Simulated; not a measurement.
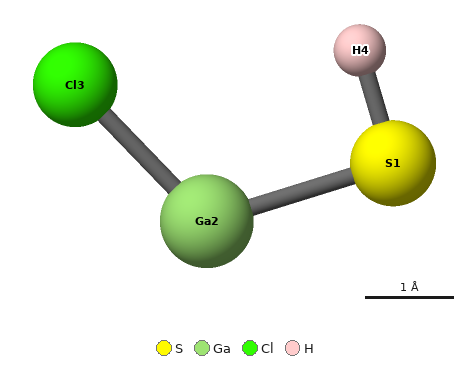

Figure 1. The input geometry of run 1 (ball-and-stick view, seen on its broad side; atoms are numbered from 1 in the order of the input). Sticks mark near contacts.

# Two runs on GaHSCl

System: GaHSCl, multiplicity 2, SMILES [SH][Ga][Cl].
Method of run 1: UKS wB97M-V/def2-SVP.

The geometry comes from this level: PBE0-D4/def2-TZVP. Text and figures count atoms from 1; the logs count them from 0 in places.

**Input file, run 1**
```yaml
crystal:
  periodic: [false, false, false]
  atoms:
    - {symbol: S, position_ang: [-1.045384, 0.685375, -0.952942]}
    - {symbol: Ga, position_ang: [0.031153, -1.171018, -0.334754]}
    - {symbol: Cl, position_ang: [1.459883, -0.975020, 1.287042]}
    - {symbol: H, position_ang: [-0.390052, 1.400362, -0.019547]}
basis:
  gaussian: {orbitals: def2-SVP}
magnetization: {spin_polarized: true, initial_magnetization: 1}
hamiltonian: {xc: {name: wB97M-V}}
output: {orbitals: {seedname: orbitals}}
```

Hardware: 2 CPU threads, shared host.

**Output (run 1)**
```
Functional definition: wB97M-V
  parameter omega = 0.3/bohr
  parameter cx = 0.15
  parameter cx01 = 1.007
  parameter cx10 = 0.259
  parameter css00 = 0.443
  parameter css04 = -1.437
  parameter css10 = -4.535
  parameter css20 = -3.390
  parameter css43 = 4.278
  parameter cos00 = 1.000
  parameter cos10 = 1.358
  parameter cos20 = 2.924
  parameter cos21 = -8.812
  parameter cos60 = -1.390
  parameter cos61 = 9.142
  parameter b = 6.0
  parameter c = 0.01
  gx(w, u) = 1 - cx + cx01*u + cx10*w
  gss(w, u) = css00 + css04*u^4 + css10*w + css20*w^2 + css43*w^4*u^3
  gos(w, u) = cos00 + cos10*w + (cos20 + cos21*u)*w^2 + (cos60 + cos61*u)*w^6
  exchange = spin_sum(e_x_unif_sr(omega)*gx(b97_w, b97_u_x)) + cx*exact_x_sr(omega) + exact_x_lr(omega)
  correlation = spin_sum(e_c_pw_mod_same_spin*gss(b97_w, b97_u_same))
      + integral(e_c_pw_mod_opposite_spin*gos(b97_w_opposite, b97_u_opposite)) + vv10(b, c)
691 factors; integrals over basis functions are off by at most 6.0e-4 eV
184 factors; integrals over basis functions are off by at most 6.2e-6 eV
mean field evaluation 1: about -75734.5691 eV, gradient 1.6e1 eV
mean field evaluation 2: about -75735.2286 eV, gradient 1.5e1 eV
mean field evaluation 4: about -75736.0187 eV, gradient 7.2e-1 eV
mean field evaluation 8: about -75736.0518 eV, gradient 3.9e-2 eV
mean field evaluation 16: about -75736.0519 eV, gradient 1.3e-4 eV
mean field -75736.05186455 eV, -2783.2485702826 hartree, gradient 6.4e-5 eV, S^2 0.753177; 0 other end points of the search recorded, 0 dependent functions left out
reference -75736.05189905 eV, -2783.2485715501 hartree; 33, 32 occupied and 40, 41 virtual orbitals, 691 factors
Total energy: -75736.05189905 eV, -2783.2485715501 hartree
```

For run 2 the input was changed thus:
```diff
-  gaussian: {orbitals: def2-SVP}
+  gaussian: {orbitals: "def2-QZVPP.json"}
```

Predict how the results change.

The total energy of run 2 is 380.5 kcal/mol lower, which measures the change of settings and not a stability. The HOMO goes from −8.52 to −8.68 eV. The LUMO goes from −1.91 to −2.11 eV. The basis functions go from 73 to 259.

**Output (run 2)**
```
Functional definition: wB97M-V
  parameter omega = 0.3/bohr
  parameter cx = 0.15
  parameter cx01 = 1.007
  parameter cx10 = 0.259
  parameter css00 = 0.443
  parameter css04 = -1.437
  parameter css10 = -4.535
  parameter css20 = -3.390
  parameter css43 = 4.278
  parameter cos00 = 1.000
  parameter cos10 = 1.358
  parameter cos20 = 2.924
  parameter cos21 = -8.812
  parameter cos60 = -1.390
  parameter cos61 = 9.142
  parameter b = 6.0
  parameter c = 0.01
  gx(w, u) = 1 - cx + cx01*u + cx10*w
  gss(w, u) = css00 + css04*u^4 + css10*w + css20*w^2 + css43*w^4*u^3
  gos(w, u) = cos00 + cos10*w + (cos20 + cos21*u)*w^2 + (cos60 + cos61*u)*w^6
  exchange = spin_sum(e_x_unif_sr(omega)*gx(b97_w, b97_u_x)) + cx*exact_x_sr(omega) + exact_x_lr(omega)
  correlation = spin_sum(e_c_pw_mod_same_spin*gss(b97_w, b97_u_same))
      + integral(e_c_pw_mod_opposite_spin*gos(b97_w_opposite, b97_u_opposite)) + vv10(b, c)
1331 factors; their error is unknown
200 factors; integrals over basis functions are off by at most 5.4e-5 eV
mean field evaluation 1: about -75750.8412 eV, gradient 1.8e1 eV
mean field evaluation 2: about -75751.4591 eV, gradient 2.1e1 eV
mean field evaluation 4: about -75752.4298 eV, gradient 1.0e0 eV
mean field evaluation 8: about -75752.4492 eV, gradient 6.7e-2 eV
mean field evaluation 16: about -75752.5503 eV, gradient 6.8e-4 eV
mean field -75752.55028076 eV, -2783.8548758950 hartree, gradient 1.1e-5 eV, S^2 0.753548; 0 other end points of the search recorded, 0 dependent functions left out
reference -75752.55032469 eV, -2783.8548775095 hartree; 33, 32 occupied and 226, 227 virtual orbitals, 1331 factors
Total energy: -75752.55032469 eV, -2783.8548775095 hartree
```

**The two runs side by side**

| quantity | run 1 | run 2 |
| --- | --- | --- |
| outcome | converged | converged |
| total energy (hartree) | −2783.248572 | −2783.854878 |
| HOMO (eV) | −8.52 | −8.68 |
| LUMO (eV) | −1.91 | −2.11 |
| ⟨S²⟩ | 0.753 | 0.754 |
| basis functions | 73 | 259 |
| wall time (shared host) | 7.5 s | 26 s |
